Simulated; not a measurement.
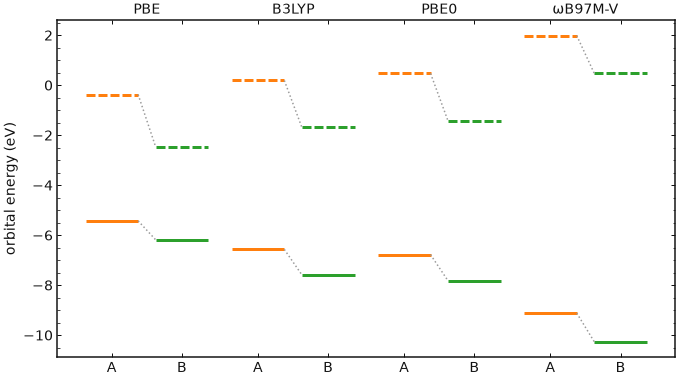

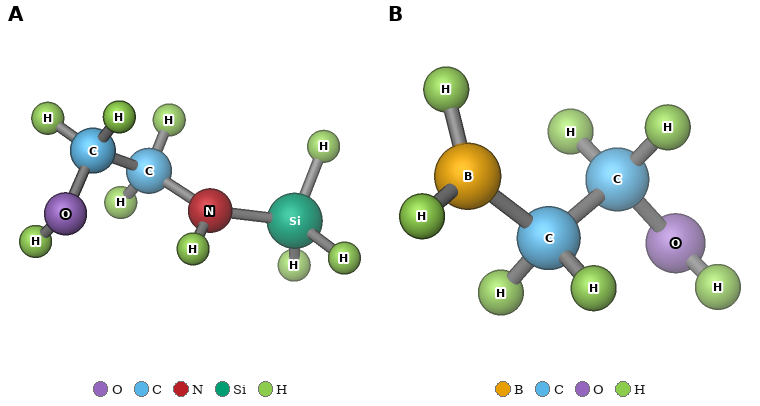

One change: A, C₂H₉NOSi (SMILES OCCN[SiH3]), becomes B, C₂H₇BO (SMILES BCCO). SiNH₄ (bound through N) on C is replaced by BH₂. HOMO (solid) and LUMO (dashed) computed in def2-TZVPP at PBE0-D4/def2-TZVP geometries, both minima by their frequencies, gas phase. Empty levels above zero depend strongly on the basis.

Q: What does the change do to HOMO and LUMO?

A: PBE: the HOMO falls by 0.76 eV, the LUMO falls by 2.10 eV, and the separation goes from 5.06 to 3.72 eV. B3LYP: the HOMO falls by 1.02 eV, the LUMO falls by 1.88 eV, and the separation goes from 6.76 to 5.90 eV. PBE0: the HOMO falls by 1.05 eV, the LUMO falls by 1.91 eV, and the separation goes from 7.25 to 6.39 eV. ωB97M-V: the HOMO falls by 1.15 eV, the LUMO falls by 1.51 eV, and the separation goes from 11.10 to 10.74 eV.

Q: Do the functionals agree on the effect?

A: They agree on the direction for both levels; the HOMO shift lies between −1.15 and −0.76 eV and the LUMO shift between −2.10 and −1.51 eV, while the separations themselves differ by up to 7.0 eV between functionals.

Note: one conformer of each flexible molecule.
